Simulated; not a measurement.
# Neighbours in CdHgTe₂, shell by shell

CdHgTe₂, tetragonal, space group P4̄m2 (No. 115), a = 4.599 Å and c = 6.492 Å. This is the relaxed structure, by PBEsol.

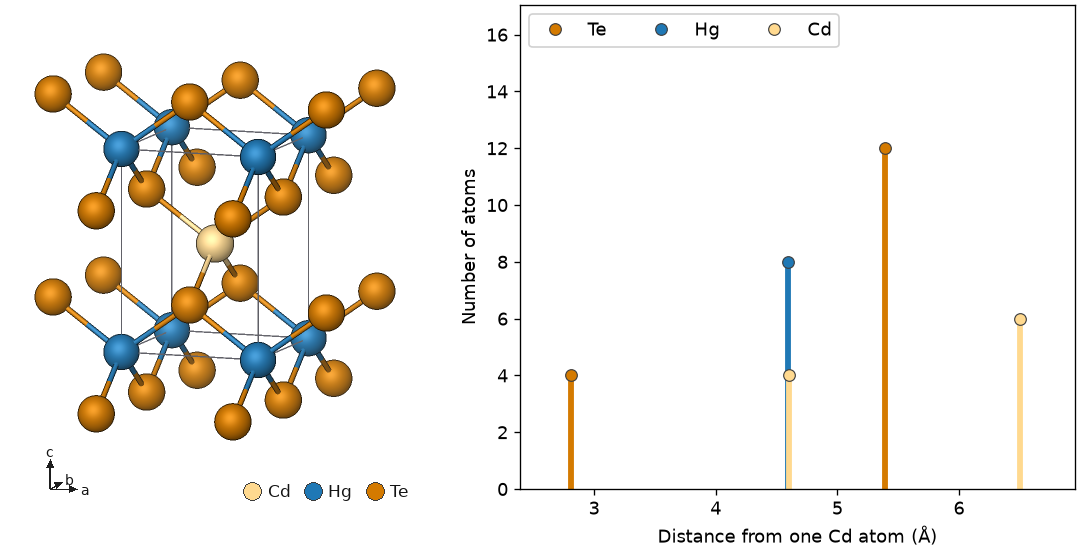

Counting outward from one Cd, the atoms come in shells: 4 Te at 2.81 Å, 8 Hg at 4.59 Å, 4 Cd at 4.60 Å and 12 Te at 5.39 Å. A pair distribution function has its peaks at these distances, each broadened by the atoms' motion. The nearest other Cd atoms lie 4.60 Å away, 1.64 times as far as the first shell.

| distance (Å) | element | atoms |
| --- | --- | --- |
| 2.810 | Te | 4 |
| 4.595 | Hg | 8 |
| 4.599 | Cd | 4 |
| 5.390 | Te | 12 |
| 6.500 | Cd | 6 |

The structure was constructed for the calculation and doesn't come from an experiment.

Cost of the run (cell relaxation, PBEsol, CdHgTe2, 8 atoms, k-mesh 6×6×6, cutoff 420 eV): 52 s of wall time on 4 threads of Arm Neoverse V2, shared host.
